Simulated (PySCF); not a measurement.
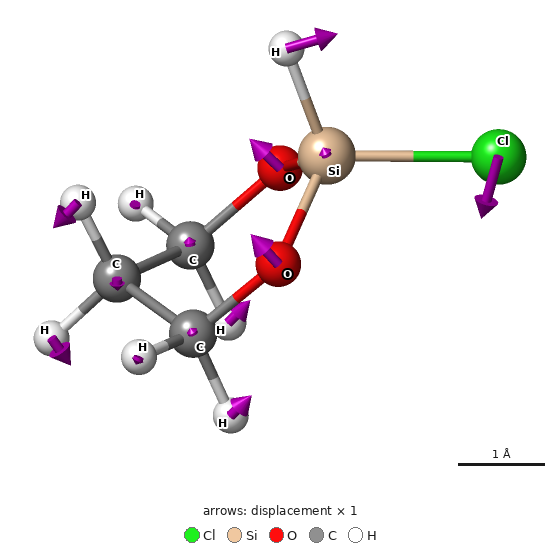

A relaxation of C₃H₇ClO₂Si. The starting structure is drawn; purple arrows show the displacements, at their true length. The two geometries are superimposed by the best rigid fit.

The picture is a ball-and-stick view, seen from a free direction.

The start comes from GFN2-xTB. Its atoms were then displaced at random by about 0.01 Å.

Method: PBE0-D3(BJ)/def2-SVP geometry optimisation, gas phase (PySCF 2.14.0, density-fitted response routines). 

> What happened in the run?

The largest move after the best rigid fit is that of the Cl atom, 0.82 Å. By element the largest moves are Cl 0.82 Å, H 0.63 Å, O 0.52 Å, C 0.16 Å, Si 0.12 Å. Among the contacts that change: C–O 1.353 → 1.417 Å, Cl–Si 2.003 → 2.066 Å, O–Si 1.616 → 1.650 Å, C–H 1.072 → 1.103 Å. Among the angles between lasting bonds that change: Si–O–C 122.8° → 118.9°, H–C–H 110.2° → 107.3°, Si–O–C 121.8° → 118.9°. Among other motions, torsion angles change about O–Si by about 50°, O–Si by about 50°, C–O by about 25°. The energy falls by 0.294 eV in 12 geometry steps.

The PBE0-D3(BJ)/def2-SVP geometry optimisation behind this (14 atoms in its input) needed 1.7 min (wall time) on one thread of Intel Xeon Platinum 8488C, with a peak memory of 0.64 GiB. The host was shared, so the time is rough.
